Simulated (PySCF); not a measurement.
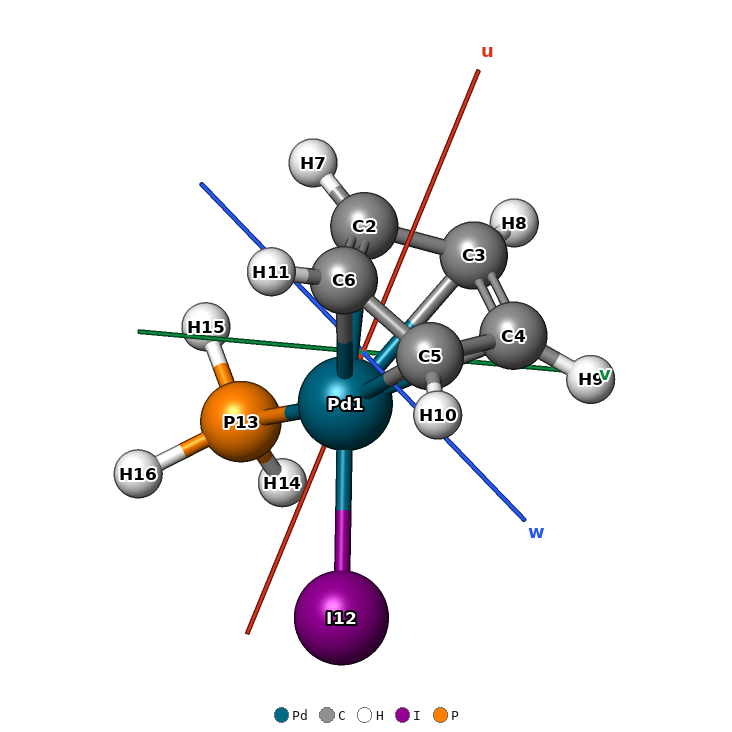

The lines u, v and w are the principal axes of the static dipole polarisability. Charge 0, singlet. The computed structure is the end point of a PBE0-D3(BJ)/def2-SVP optimisation. No frequency run is at hand to confirm it as a minimum. Method: CAM-B3LYP/def2-SVPD, core potentials on I, Pd (PySCF 2.14.0).

> Along which axis is the molecule most polarisable, and along which least?

Most along u, least along v.

> Give the three principal values.

u 200.9, v 117.4, w 154.7 bohr³; mean 157.7, anisotropy 72.5 bohr³.

The TDDFT CAM-B3LYP/def2-SVPD run behind this (16 atoms in its input) took 18 min on one thread of Intel Xeon at 2.5 GHz, with a peak memory of 1.7 GiB. The host was shared, so the time is rough.
